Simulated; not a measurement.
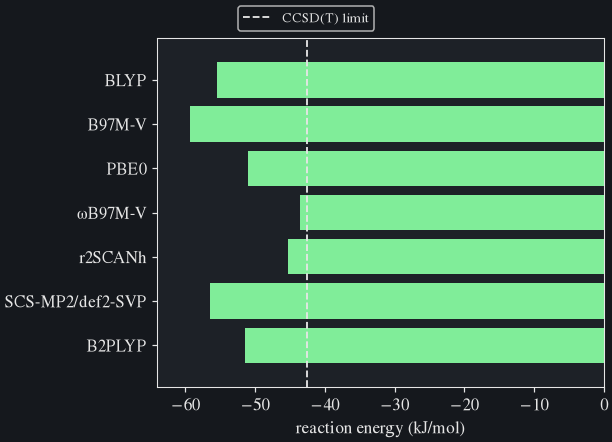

Electronic reaction energy of C₃H₁₀AlN (C[CH](C)[AlH][NH2]) + H₂ ([H][H]) → C₃H₈ (CCC) + AlNH₄ ([NH2][AlH2]) (SMILES in brackets) at several levels (functionals in def2-TZVPP unless a basis is named), isolated molecules at PBE0-D4 triple-zeta geometries, minima by their frequencies, no zero-point or thermal terms. The line is frozen-core CCSD(T) at the basis limit (MP2 extrapolated from triple and quadruple zeta, plus CCSD(T) less MP2 in a smaller set). B2PLYP holds a correlation term that converges slowly with the basis, so part of the distance to the limit is basis error. No dispersion term is added to BLYP, PBE0, r2SCANh and B2PLYP. The distance of SCS-MP2/def2-SVP to the limit includes basis error.

### Which level comes closest to the line (CCSD(T) limit), and which misses most?

Closest ωB97M-V (−43.5 kJ/mol), against −42.6 kJ/mol; farthest B97M-V (−59.3 kJ/mol).

### Give the values.

```
           level  kJ/mol  less CCSD(T) limit
            BLYP   −55.4               −12.8
          B97M-V   −59.3               −16.7
            PBE0   −51.0                −8.4
         ωB97M-V   −43.5                −0.9
         r2SCANh   −45.3                −2.7
SCS-MP2/def2-SVP   −56.5               −13.9
          B2PLYP   −51.4                −8.8
   CCSD(T) limit   −42.6                 0.0
```

Known limits of this run: one conformer of each flexible molecule.
